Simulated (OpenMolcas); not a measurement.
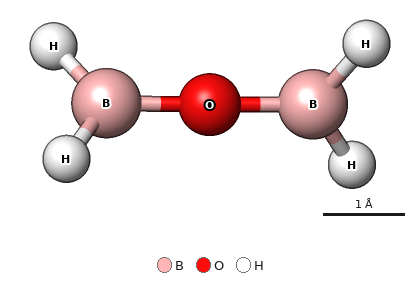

*The input geometry (ball-and-stick view, seen on its broad side).*

## Run report: B2H4O, single-point calculation (part 1 of 2)

The run: single-point calculation of B2H4O. Method and program: FNO-MP2/pcseg-2, RHF (OpenMolcas 26.06).

The geometry comes from this level: GFN2-xTB.

**Log**
```
--- Start Module: gateway ---

                                              &GATEWAY

                       available to each process: 1.9 GB of memory, 1 thread

 Basis Set     1 Label: B.PCSEG-2
 Basis set is read from library:.
 basistype.tbl is not found

 Basis Set     2 Label: O.PCSEG-2
 Basis set is read from library:.
 basistype.tbl is not found

 Basis Set     3 Label: B.PCSEG-2
 Basis set is read from library:.
 basistype.tbl is not found

 Basis Set     4 Label: H.PCSEG-2
 Basis set is read from library:.
 basistype.tbl is not found

++    Symmetry information:
      ---------------------

                    Character Table for C1

                             E
                    a        1  x, y, xy, Rz, z, xz, Ry, yz, Rx, I
--

++    Basis set information:
      ----------------------

      Basis set label: B.PCSEG-2.........

      Electronic valence basis set:
      ------------------
      Associated Effective Charge   5.000000 au
      Associated Actual Charge      5.000000 au
      Nuclear Model: Point charge

      Shell  nPrim  nBasis  Cartesian Spherical Contaminant
         s      11       4        X
         p       6       3        X
         d       2       2                 X
         f       1       1                 X

      Basis set label: O.PCSEG-2.........

      Electronic valence basis set:
      ------------------
      Associated Effective Charge   8.000000 au
      Associated Actual Charge      8.000000 au
      Nuclear Model: Point charge

      Shell  nPrim  nBasis  Cartesian Spherical Contaminant
         s      11       4        X
         p       6       3        X
         d       2       2                 X
         f       1       1                 X

      Basis set label: B.PCSEG-2.........

      Electronic valence basis set:
      ------------------
      Associated Effective Charge   5.000000 au
      Associated Actual Charge      5.000000 au
      Nuclear Model: Point charge

      Shell  nPrim  nBasis  Cartesian Spherical Contaminant
         s      11       4        X
         p       6       3        X
         d       2       2                 X
         f       1       1                 X

      Basis set label: H.PCSEG-2.........

      Electronic valence basis set:
      ------------------
      Associated Effective Charge   1.000000 au
      Associated Actual Charge      1.000000 au
      Nuclear Model: Point charge

      Shell  nPrim  nBasis  Cartesian Spherical Contaminant
         s       6       3        X
         p       2       2        X
         d       1       1                 X
--

++    Molecular structure info:
      -------------------------

                    ************************************************
                    **** Cartesian Coordinates / bohr, angstrom ****
                    ************************************************

     Center  Label                x              y              z                     x              y              z
        1      B1              -2.130685       0.409466      -1.129735             -1.127510       0.216680      -0.597830
        2      O2              -0.013039      -0.000057       0.024415             -0.006900      -0.000030       0.012920
        3      B3               2.129041      -0.408691       1.132985              1.126640      -0.216270       0.599550
        4      H4              -2.220957       0.240203      -3.351845             -1.175280       0.127110      -1.773720
        5      H5              -3.943329       0.941575       0.055558             -2.086720       0.498260       0.029400
        6      H6               3.534695       1.290475       1.466768              1.870480       0.682890       0.776180
        7      H7               2.644294      -2.472990       1.801854              1.399300      -1.308650       0.953500

                    ***************************************
                    *    InterNuclear Distances / bohr    *
                    ***************************************

               1 B1            2 O2            3 B3            4 H4            5 H5            6 H6
    1 B1       0.000000
    2 O2       2.446262        0.000000
    3 B3       4.892295        2.446307        0.000000
    4 H4       2.230375        4.041257        6.281501        0.000000
    5 H5       2.230188        4.041636        6.313299        3.881866        0.000000
    6 H6       6.294008        4.041320        2.230345        7.579554        7.618011        0.000000
    7 H7       6.301047        4.041795        2.230292        7.588985        7.622702        3.881851

               7 H7
    7 H7       0.000000

                    *******************************************
                    *    InterNuclear Distances / angstrom    *
                    *******************************************

               1 B1            2 O2            3 B3            4 H4            5 H5            6 H6
    1 B1       0.000000
    2 O2       1.294506        0.000000
    3 B3       2.588891        1.294530        0.000000
    4 H4       1.180264        2.138541        3.324027        0.000000
    5 H5       1.180165        2.138742        3.340854        2.054195        0.000000
    6 H6       3.330645        2.138575        1.180248        4.010927        4.031278        0.000000
    7 H7       3.334370        2.138826        1.180220        4.015918        4.033760        2.054187

               7 H7
    7 H7       0.000000

                    **************************************
                    *    Valence Bond Angles / degree    *
                    **************************************
                          Atom centers                 Phi
                      2 O2       1 B1       4 H4       119.50
                      2 O2       1 B1       5 H5       119.52
                      4 H4       1 B1       5 H5       120.98
                      1 B1       2 O2       3 B3       178.79
                      2 O2       3 B3       6 H6       119.50
                      2 O2       3 B3       7 H7       119.53
                      6 H6       3 B3       7 H7       120.97

           ***************************************************************
           *              Valence Dihedral Angles / degree               *
           ***************************************************************
                    Atom centers                       Phi1     Phi2     Theta
           3 B3       2 O2       1 B1       4 H4        178.79   119.50    11.54
           3 B3       2 O2       1 B1       5 H5        178.79   119.52  -168.61
           1 B1       2 O2       3 B3       6 H6        178.79   119.50    78.51
           1 B1       2 O2       3 B3       7 H7        178.79   119.53  -101.72
--

            Nuclear Potential Energy             58.91525605 au

--- Stop Module: gateway /rc=_RC_ALL_IS_WELL_ ---

--- Start Module: seward ---

                                              &SEWARD

                       available to each process: 1.9 GB of memory, 1 thread

               SEWARD will generate:
                  Multipole Moment integrals up to order  2
                  Kinetic Energy integrals
                  Nuclear Attraction integrals (point charge)
                  One-Electron Hamiltonian integrals
                  Velocity integrals
                  Orbital angular momentum around ( -0.0050   0.0002   0.0095 )
                  Velocity quadrupole around ( -0.0050   0.0002   0.0095 )
                  RI decomposed two-electron repulsion integrals stored Cholesky style
                   - acCD auxiliary basis
                   - CD Threshold:   1.00E-04

                   Integrals are discarded if absolute value <: 1.00E-14
                   Integral cutoff threshold is set to       <: 1.00E-16

            Nuclear Potential Energy             58.91525605 au

      Basis set specifications :
      Symmetry species         a
      Basis functions          146

--- Stop Module: seward /rc=_RC_ALL_IS_WELL_ ---
--- Module seward spent 2 seconds ---

--- Start Module: scf ---

                                                &SCF

                       available to each process: 1.9 GB of memory, 1 thread

++    Input section:
      --------------

      Header of the integral files:

      Cartesian coordinates in angstrom:
      -----------------------------------------------------
      No.  Label        X            Y            Z
      -----------------------------------------------------
       1   B1        -1.12751000   0.21668000  -0.59783000
       2   O2        -0.00690000  -0.00003000   0.01292000
       3   B3         1.12664000  -0.21627000   0.59955000
       4   H4        -1.17528000   0.12711000  -1.77372000
       5   H5        -2.08672000   0.49826000   0.02940000
       6   H6         1.87048000   0.68289000   0.77618000
       7   H7         1.39930000  -1.30865000   0.95350000
      -----------------------------------------------------
      Nuclear repulsion energy =   58.91525605
--

++    Orbital specifications:
      -----------------------

      Symmetry species               1
                                     a
      Frozen orbitals                0
      Occupied orbitals             11
      Secondary orbitals           135
      Deleted orbitals               0
      Total number of orbitals     146
      Number of basis functions    146
--

      Molecular charge                           0.000

++    Optimization specifications:
      ----------------------------

      SCF Algorithm: LK-RI/DF
      LK screening threshold:                     4.50E-02
      Local-Exchange (LK) algorithm.
       - the density matrix is decomposed
      The actual AO density is used
      Number of density matrices in core                 5
      Maximum number of NDDO SCF iterations            400
      Maximum number of HF SCF iterations              400
      Threshold for SCF energy change             1.00E-09
      Threshold for density matrix                1.00E-04
      Threshold for Fock matrix                   1.50E-04
      Threshold for linear dependence             1.00E-09
      Threshold at which DIIS is turned on        1.50E-01
      Maximum depth in the DIIS procedure                5
      Maximum depth in the BFGS Hessian update          30
      Threshold at which QNR/C2DIIS is turned on  7.50E-02
      Threshold for Norm(delta) (QNR/C2DIIS)      1.00E-03
      All orbitals punched on: SCFORB
--

      Input vectors read from INPORB
      Orbital file label: *Guess orbitals

++ Convergence information
                                   SCF        iterations: Energy and convergence statistics

Iter     Tot. SCF        One-elec.       Two-elec.     Energy      Max Dij or  Max Fij      DNorm      TNorm      AccCon     Time
         Energy          Energy          Energy        Change      Delta Norm                                                in Sec.
   1  -126.350388674  -284.586235699    99.320590977   0.00E+00    1.69E-01*   1.21E-01*    4.63E+00   1.18E+02   None         0.
   2  -126.655266117  -288.533219431   102.962697265  -3.05E-01*   3.79E-02*   1.55E-02*    4.74E+00   1.20E+02   EDIIS        0.
   3  -126.662912502  -287.883708302   102.305539751  -7.65E-03*   1.54E-02*   6.42E-03*    4.87E+00   1.20E+02   c2DIIS       0.
   4  -126.663462289  -288.146033685   102.567315347  -5.50E-04*   9.40E-03*   3.88E-03*    4.87E+00   1.20E+02   QNRc2DIIS    0.
   5  -126.663570947  -287.989335641   102.410508645  -1.09E-04*   3.95E-03*   2.19E-03*    4.87E+00   1.20E+02   QNRc2DIIS    0.
   6  -126.663639169  -288.051139256   102.472244038  -6.82E-05*   1.37E-03*   2.37E-04*    4.87E+00   1.20E+02   QNRc2DIIS    0.
   7  -126.663641264  -288.054237385   102.475340072  -2.10E-06*   1.80E-04    2.99E-05     4.87E+00   1.20E+02   QNRc2DIIS    0.
   8  -126.663641307  -288.054247981   102.475350625  -4.21E-08*   1.55E-05    6.22E-06     4.87E+00   1.20E+02   QNRc2DIIS    0.
   9  -126.663641307  -288.054277250   102.475379894  -4.76E-10    4.27E-06    1.07E-06     4.87E+00   1.20E+02   QNRc2DIIS    0.

       Convergence after   9 Iterations
--

 *****************************************************************************************************************************
 *                                             SCF/KS-DFT Program, Final results                                             *
 *                                                       Final Results                                                       *
 *****************************************************************************************************************************
```

The OpenMolcas run behind this (7 atoms in its input) took 7.8 s (wall time) on one thread of Arm Neoverse V1. Launch command: `pymolcas job.input > job.log`. The host was shared, so the time is rough.
